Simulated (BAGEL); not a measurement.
# BGeNH5 (SMILES B[N][GeH3]) at UHF/cc-pVDZ (density fitting with qzvpp-jkfit)

Aim: the vertical doublet–quartet gap of BGeNH5 at UHF/cc-pVDZ (density fitting with qzvpp-jkfit), from 2 runs. 

Program for the calculation: BAGEL 1.2.2.

1 further run of the same task is left out (set aside as unsound or not needed).

**1. The molecule**

BGeNH5 has 8 atoms, charge 0, and is taken as a doublet. As SMILES, `B[N][GeH3]`. The shape is that of a PBE0-D4/def2-TZVP optimisation.

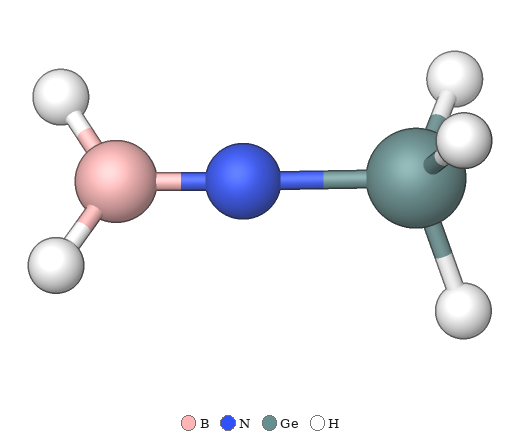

The structure, seen from a chosen angle (boron pink, nitrogen blue, germanium teal, hydrogen white).

**2. A single-point energy at UHF/cc-pVDZ (density fitting with qzvpp-jkfit)**

Contents of calc.json:

```json
{ "bagel" : [

{
  "title" : "molecule",
  "basis" : "cc-pvdz.json",
  "df_basis" : "qzvpp-jkfit",
  "angstrom" : true,
  "geometry" : [
    { "atom" : "B", "xyz" : [      -0.810700,       1.044200,      -1.169800 ] },
    { "atom" : "N", "xyz" : [      -0.148400,       0.268000,      -0.304200 ] },
    { "atom" : "Ge", "xyz" : [       0.669800,      -0.823400,       0.900500 ] },
    { "atom" : "H", "xyz" : [      -1.752600,       0.600200,      -1.782900 ] },
    { "atom" : "H", "xyz" : [      -0.471400,       2.189900,      -1.345900 ] },
    { "atom" : "H", "xyz" : [       0.832900,      -0.046400,       2.213800 ] },
    { "atom" : "H", "xyz" : [       2.031700,      -1.257900,       0.343400 ] },
    { "atom" : "H", "xyz" : [      -0.259000,      -2.031700,       1.089300 ] }
  ]
},

{
  "title" : "uhf",
  "nopen" : 1
},

{
  "title" : "print",
  "file" : "orbitals.molden",
  "orbitals" : true
}

]}
```

The basis set cc-pVDZ is read from a file made from the Basis Set Exchange's data (not shown).

Launch:

```
$ BAGEL_NUM_THREADS=1 BAGEL calc.json > calc.out
```

The program printed:

```text
* using 1 threads per process

  ===============================================================
  ===============================================================

  *** Geometry ***

  { "atom" : "B", "xyz" : [     -1.532001,      1.973252,     -2.210602 ] },
  { "atom" : "N", "xyz" : [     -0.280435,      0.506447,     -0.574855 ] },
  { "atom" : "Ge", "xyz" : [      1.265739,     -1.556000,      1.701698 ] },
  { "atom" : "H", "xyz" : [     -3.311934,      1.134214,     -3.369193 ] },
  { "atom" : "H", "xyz" : [     -0.890817,      4.138311,     -2.543382 ] },
  { "atom" : "H", "xyz" : [      1.573953,     -0.087683,      4.183476 ] },
  { "atom" : "H", "xyz" : [      3.839357,     -2.377086,      0.648932 ] },
  { "atom" : "H", "xyz" : [     -0.489439,     -3.839357,      2.058479 ] },

  Number of auxiliary basis functions:      508

  Since a DF basis is specified, we compute 2- and 3-index integrals:
    o Being stored without compression. Storage requirement is 0.026 GB

  Number of basis functions:       80
  Number of electrons      :       49

    * METHOD: MOLECULE                             0.39

  *** Open-shell HF ***

  === Nuclear Repulsion ===
   162.9940641148

      * DIIS with orbital gradients will be used.

  === UHF iteration (cc-pvdz.json) ===
      0      -2157.09019332          0.03701332           0.17
      1      -2157.23182389          0.02839399           0.17
      2      -2157.29769972          0.01873583           0.16
      3      -2157.35464878          0.00296809           0.17
      4      -2157.35889230          0.00124984           0.16
      5      -2157.35980305          0.00045906           0.17
      6      -2157.36003185          0.00007884           0.19
      7      -2157.36006298          0.00002307           0.24
      8      -2157.36007390          0.00001227           0.18
      9      -2157.36007895          0.00000722           0.18
     10      -2157.36008127          0.00000288           0.17
     11      -2157.36008150          0.00000143           0.17
     12      -2157.36008155          0.00000091           0.18
     13      -2157.36008158          0.00000037           0.22
     14      -2157.36008158          0.00000010           0.18
     15      -2157.36008158          0.00000007           0.18
     16      -2157.36008158          0.00000005           0.17
     17      -2157.36008158          0.00000004           0.18
     18      -2157.36008158          0.00000003           0.25
     19      -2157.36008158          0.00000002           0.26
     20      -2157.36008158          0.00000001           0.17
    * SCF iteration converged.

    * S^2 (UHF) is 0.7725

    * Permanent dipole moment:
           (   -0.345996,     0.449442,    -0.507686) a.u.

    * METHOD: UHF                                  4.25

    * METHOD: PRINT                                0.01

  ===============================================================
```

Run time: 5.1 s. Hardware: 1 thread of Intel Xeon Platinum 8259CL at 2.50GHz (Skylake/Cascade Lake), shared host; peak memory 0.12 GiB.

**3. The quartet at the same level**

Contents of input.json:

```json
{ "bagel": [

{
  "title": "molecule",
  "basis": "cc-pvdz.json",
  "df_basis": "qzvpp-jkfit",
  "angstrom": true,
  "geometry": [
    { "atom": "B", "xyz": [      -0.810700,       1.044200,      -1.169800 ] },
    { "atom": "N", "xyz": [      -0.148400,       0.268000,      -0.304200 ] },
    { "atom": "Ge", "xyz": [       0.669800,      -0.823400,       0.900500 ] },
    { "atom": "H", "xyz": [      -1.752600,       0.600200,      -1.782900 ] },
    { "atom": "H", "xyz": [      -0.471400,       2.189900,      -1.345900 ] },
    { "atom": "H", "xyz": [       0.832900,      -0.046400,       2.213800 ] },
    { "atom": "H", "xyz": [       2.031700,      -1.257900,       0.343400 ] },
    { "atom": "H", "xyz": [      -0.259000,      -2.031700,       1.089300 ] }
  ]
},

{ "title": "uhf", "nopen": 3 },

{ "title": "print", "file": "orbitals.molden", "orbitals": true }

]}
```

The basis set cc-pVDZ is read from a file made from the Basis Set Exchange's data (not shown).

Launch:

```
$ BAGEL_NUM_THREADS=1 BAGEL input.json > input.out
```

The program printed:

```text
* using 1 threads per process

  ===============================================================
  ===============================================================

  *** Geometry ***

  { "atom" : "B", "xyz" : [     -1.532001,      1.973252,     -2.210602 ] },
  { "atom" : "N", "xyz" : [     -0.280435,      0.506447,     -0.574855 ] },
  { "atom" : "Ge", "xyz" : [      1.265739,     -1.556000,      1.701698 ] },
  { "atom" : "H", "xyz" : [     -3.311934,      1.134214,     -3.369193 ] },
  { "atom" : "H", "xyz" : [     -0.890817,      4.138311,     -2.543382 ] },
  { "atom" : "H", "xyz" : [      1.573953,     -0.087683,      4.183476 ] },
  { "atom" : "H", "xyz" : [      3.839357,     -2.377086,      0.648932 ] },
  { "atom" : "H", "xyz" : [     -0.489439,     -3.839357,      2.058479 ] },

  Number of auxiliary basis functions:      508

  Since a DF basis is specified, we compute 2- and 3-index integrals:
    o Being stored without compression. Storage requirement is 0.026 GB

  Number of basis functions:       80
  Number of electrons      :       49

    * METHOD: MOLECULE                             0.41

  *** Open-shell HF ***

  === Nuclear Repulsion ===
   162.9940641148

      * DIIS with orbital gradients will be used.

  === UHF iteration (cc-pvdz.json) ===
      0      -2156.61678890          0.04893377           0.18
      1      -2156.43513433          0.06117876           0.20
      2      -2155.75933960          0.08041319           0.20
      3      -2157.03174484          0.01221531           0.18
      4      -2157.10125700          0.00526050           0.17
      5      -2157.12610709          0.00567753           0.17
      6      -2157.15956003          0.00262958           0.17
      7      -2157.16716021          0.00077753           0.21
      8      -2157.16755663          0.00037916           0.24
      9      -2157.16784086          0.00024553           0.18
     10      -2157.16798052          0.00011439           0.18
     11      -2157.16799964          0.00004793           0.18
     12      -2157.16800067          0.00001562           0.19
     13      -2157.16800114          0.00000568           0.18
     14      -2157.16800120          0.00000259           0.18
     15      -2157.16800121          0.00000156           0.17
     16      -2157.16800121          0.00000090           0.17
     17      -2157.16800121          0.00000040           0.27
     18      -2157.16800121          0.00000021           0.17
     19      -2157.16800121          0.00000010           0.17
     20      -2157.16800121          0.00000004           0.17
     21      -2157.16800121          0.00000002           0.18
     22      -2157.16800121          0.00000001           0.23
    * SCF iteration converged.

    * S^2 (UHF) is 3.7807

    * Permanent dipole moment:
           (   -1.174591,     1.423872,    -1.582095) a.u.

    * METHOD: UHF                                  4.71

    * METHOD: PRINT                                0.03

  ===============================================================
```

It took 5.7 s on 1 thread of Intel Xeon Platinum 8259CL at 2.50GHz (Skylake/Cascade Lake), shared host; peak memory 0.12 GiB.

**4. Outcome**

At UHF/cc-pVDZ (density fitting with qzvpp-jkfit):

| quantity | value |
| --- | --- |
| doublet: total energy | -2157.36008 Eh |
| doublet: dipole moment | 1.93 D |
| doublet: ⟨S²⟩ | 0.772 |
| quartet: total energy | -2157.16800 Eh |
| quartet: dipole moment | 6.18 D |
| quartet: ⟨S²⟩ | 3.781 |
| vertical energy of the quartet above the doublet | 5.227 eV |

In words: At this shape the quartet lies 5.23 eV (121 kcal/mol) above the doublet.
